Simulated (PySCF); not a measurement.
NMR shielding calculation, with input and output: C₆H₅NO

C₆H₅NO, SMILES C#Cc1ocnc1C, computed with GIAO PBE0/pcseg-1 NMR shielding, non-relativistic, gas phase (PySCF 2.14.0).

The geometry comes from this level: GFN2-xTB. Figures and captions count atoms from 1; the log counts them from 0 in places.

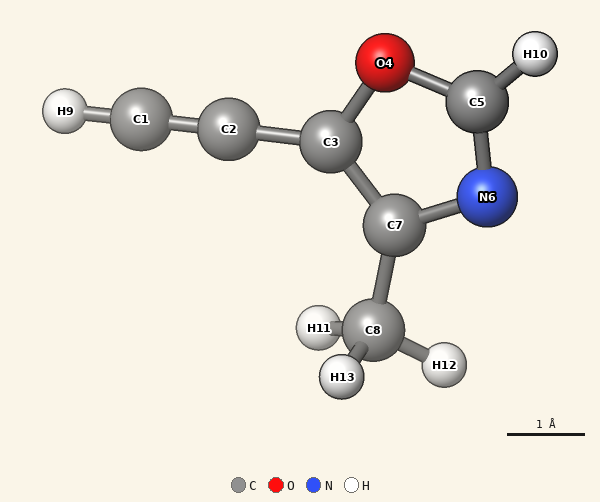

**Figure 1.** The structure as given in the input (ball-and-stick view, seen at a tilt; atoms are numbered from 1 in the order of the input).

### Input file
```
{"job": {"kind": "nmr", "xc": "PBE0", "basis": "pcseg-1", "pop": true}, "charge": 0, "multiplicity": 1}
C     -2.008661     2.147828     0.117281
C     -0.998620     1.498441     0.082893
C      0.172532     0.730867     0.035940
O      1.403388     1.317854     0.054491
C      2.261036     0.299617    -0.007578
N      1.707007    -0.866286    -0.064102
C      0.361414    -0.631811    -0.038530
C     -0.643658    -1.720843    -0.081034
H     -2.893190     2.709949     0.149097
H      3.312802     0.504502    -0.011049
H     -1.539787    -1.387776    -0.599327
H     -0.217995    -2.583355    -0.585955
H     -0.920655    -2.018501     0.930144
```

The first line tells a small driver script what to run in PySCF; the rest is the geometry in Å.

Run on 1 CPU thread, shared host.

Launched with:
```bash
OMP_NUM_THREADS=1 python <driver script> task.json out
```

### Output
```
coarse grid: 11768 points
cycle   1  E = -360.9301797774  dE =  1.639e+00  |g| = 4.977e-01  |ddm| = 4.307e+00
cycle   2  E = -360.8993865917  dE =  3.079e-02  |g| = 6.398e-01  |ddm| = 1.083e+00
cycle   3  E = -360.9850638220  dE = -8.568e-02  |g| = 9.427e-02  |ddm| = 5.957e-01
cycle   4  E = -360.9863823508  dE = -1.319e-03  |g| = 5.970e-02  |ddm| = 1.315e-01
cycle   5  E = -360.9871737255  dE = -7.914e-04  |g| = 1.845e-02  |ddm| = 5.977e-02
cycle   6  E = -360.9872473952  dE = -7.367e-05  |g| = 4.552e-03  |ddm| = 1.974e-02
cycle   7  E = -360.9872522957  dE = -4.901e-06  |g| = 1.317e-03  |ddm| = 5.728e-03
final grid: 116312 points
cycle   8  E = -361.0458999425  dE = -2.419e-05  |g| = 9.392e-03  |ddm| = 6.889e-02
cycle   9  E = -361.0458647473  dE =  3.520e-05  |g| = 1.627e-02  |ddm| = 2.018e-02
cycle  10  E = -361.0459173839  dE = -5.264e-05  |g| = 2.180e-03  |ddm| = 1.448e-02
cycle  11  E = -361.0459185093  dE = -1.125e-06  |g| = 4.360e-04  |ddm| = 2.393e-03
cycle  12  E = -361.0459185462  dE = -3.689e-08  |g| = 1.408e-04  |ddm| = 4.643e-04
cycle  13  E = -361.0459185493  dE = -3.068e-09  |g| = 8.407e-05  |ddm| = 1.835e-04
cycle  14  E = -361.0459185510  dE = -1.781e-09  |g| = 1.654e-05  |ddm| = 8.851e-05
cycle  15  E = -361.0459185511  dE = -6.196e-11  |g| = 3.999e-06  |ddm| = 1.832e-05
```

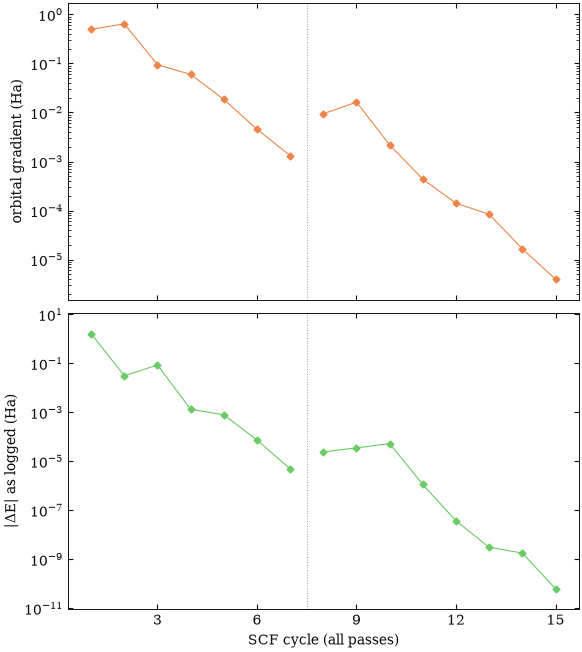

**Figure 2.** Convergence of the self-consistent field: orbital gradient and size of the energy change against the SCF cycle. The dotted line marks the change from a coarse to the final integration grid. The first 7 cycles use a coarse grid, the final grid takes over at cycle 8, and the field converges after 15 cycles in all.

```
converged SCF energy = -361.0459185511

GIAO shielding tensors (ppm)
atom      isotropic    diamagn.    paramagn.     s11        s22        s33       span
  0 C      102.281     269.315    -167.035     40.843     76.946    189.053    148.210
  1 C      125.149     238.055    -112.906     34.245     42.023    299.179    264.933
  2 C       58.520     262.566    -204.046    -10.946     73.192    113.315    124.261
  3 O       22.025     399.832    -377.807   -105.058    -32.555    203.687    308.745
  4 C       44.131     252.280    -208.149    -23.669     55.073    100.989    124.658
  5 N      -21.188     331.594    -352.782   -204.200    -82.381    223.016    427.216
  6 C       41.135     261.707    -220.572    -45.035     39.187    129.253    174.289
  7 C      181.141     245.493     -64.352    170.009    175.148    198.266     28.256
  8 H       28.288      34.483      -6.195     24.604     25.342     34.917     10.313
  9 H       24.341      28.611      -4.270     20.679     24.747     27.597      6.918
 10 H       29.213      29.016       0.197     24.235     29.288     34.114      9.879
 11 H       29.173      27.595       1.577     24.200     27.781     35.537     11.336
 12 H       29.279      27.954       1.325     25.401     26.692     35.745     10.344
```

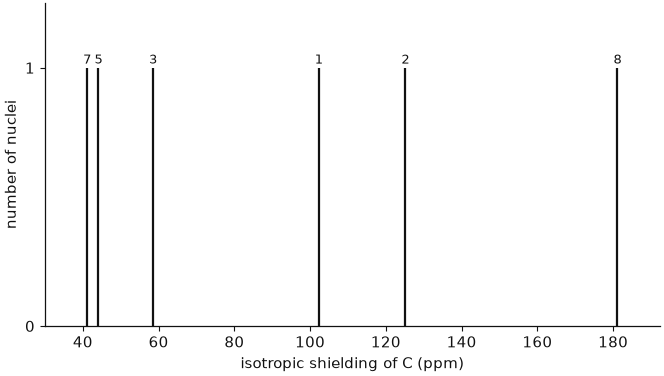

**Figure 3.** Isotropic shieldings of the carbon nuclei in this fixed geometry, labelled by atom number; shielding grows to the right, so chemical shift grows to the left. The least shielded is C7 (41.1 ppm), the most shielded C8 (181.1 ppm).

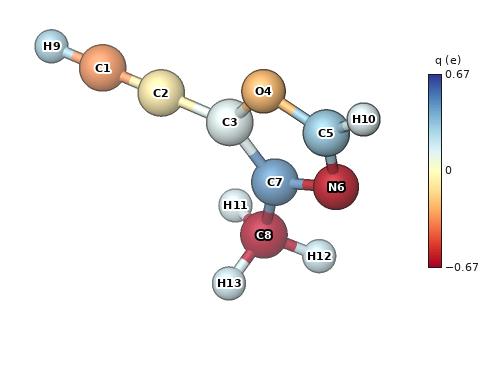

**Figure 4.** ESP-fitted charges, as the colour of each atom (ball-and-stick view, seen at a tilt; atoms are numbered from 1 in the order of the input). By element: C −0.64 to +0.45, O −0.23, N −0.60 and H +0.13 to +0.29 e.

### Key numbers

```json
{"quantity": "outcome", "value": "converged"}
{"quantity": "total energy", "value": "−361.045919 hartree"}
{"quantity": "HOMO", "value": "−6.79 eV"}
{"quantity": "LUMO", "value": "−1.04 eV"}
{"quantity": "dipole moment", "value": "1.01 D"}
{"quantity": "isotropic shielding, C", "value": "41.1 to 181.1 ppm"}
{"quantity": "isotropic shielding, O", "value": "22.0 ppm"}
{"quantity": "isotropic shielding, N", "value": "−21.2 ppm"}
{"quantity": "isotropic shielding, H", "value": "24.3 to 29.3 ppm"}
{"quantity": "wall time", "value": "28 s"}
{"quantity": "peak memory", "value": "0.69 GiB"}
```

Settings chosen away from the usual ones: PBE0/pcseg-1.

Hardware used: one thread of Arm Neoverse N1. The machine was shared with other jobs.
